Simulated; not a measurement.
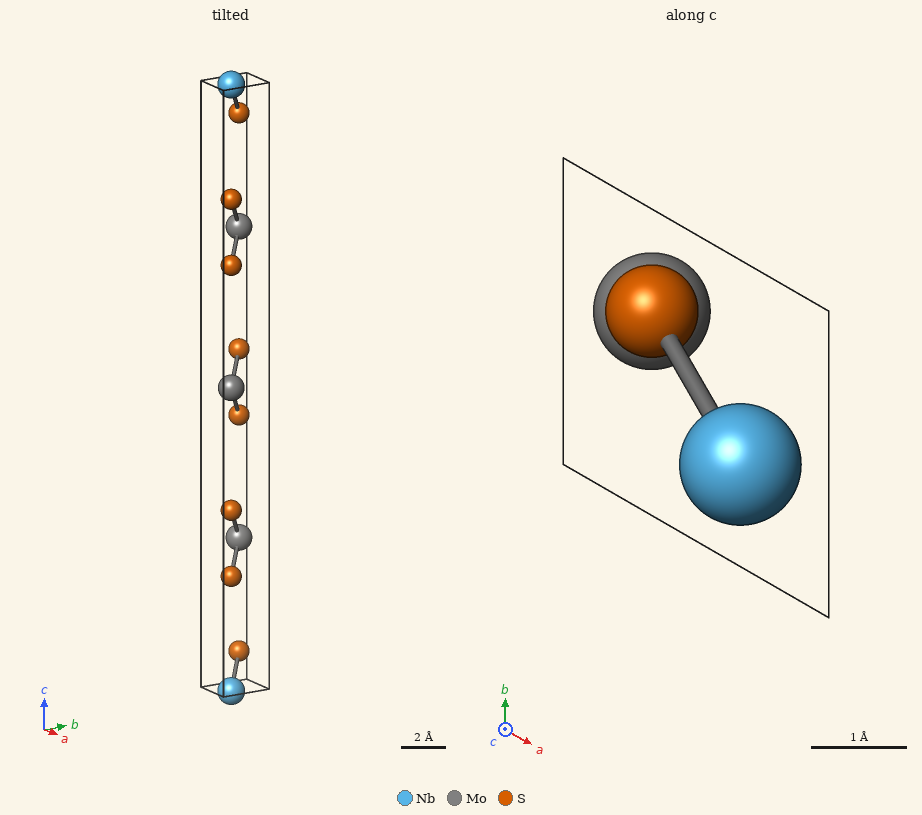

An orthographic ball-and-stick view of the structure, slightly off an axis and along the c axis. The wireframe shows the conventional unit cell.

NbMo3S8, space group P-6m2 (No. 187), a = 3.226 Å, b = 3.226 Å, c = 28.435 Å, α = 90.00°, β = 90.00°, γ = 120.00°. Provenance: a structure type filled with these elements by a generator (whether the compound takes this form wasn't checked). Earlier steps of the study may have refined or changed the cell and positions. The program was used for an electronic-structure calculation on it.

This one geometry was computed with an electronic-structure code (DFT, plane waves, PAW) at three levels of theory: r2SCAN, PBE and LDA.

Q: Which level gives the highest pressure at this volume, and what does that say about its equilibrium volume?

A: Highest: PBE (0.0 GPa), which points to the largest equilibrium volume. Lowest, with the smallest volume: LDA (-6.0 GPa). Levels within 0.5 GPa of each other can't be told apart.

Q: How does the band gap change with the level of theory?

A: All levels give a metal.

Q: Collect the results in a table.

A:
| level | cutoff (eV) | k-mesh of the run's cell | gap (eV) | pressure (GPa) |
| --- | --- | --- | --- | --- |
| r2SCAN | 500 | 12×12×2 | metal | -1.0 |
| PBE | 420 | 12×12×2 | metal | 0.0 |
| LDA | 420 | 12×12×2 | metal | -6.0 |

Gaps are taken on the k-mesh, the band path or extra points of each run.

Wall time of the runs with 12 atoms in the input: PBE single point, 1.7 min; LDA single point, 1.8 min; r2SCAN single point, 3 min. They ran on 4 threads of Arm Neoverse V2. Launch command: `dft run input.yaml --threads 4 --pin off --max-ram 8192MiB --backend cpu --events-out ev --progress --plain --runs-dir out`. Each time covers all that its run computed. The hosts were shared with other jobs. The program was a development build.
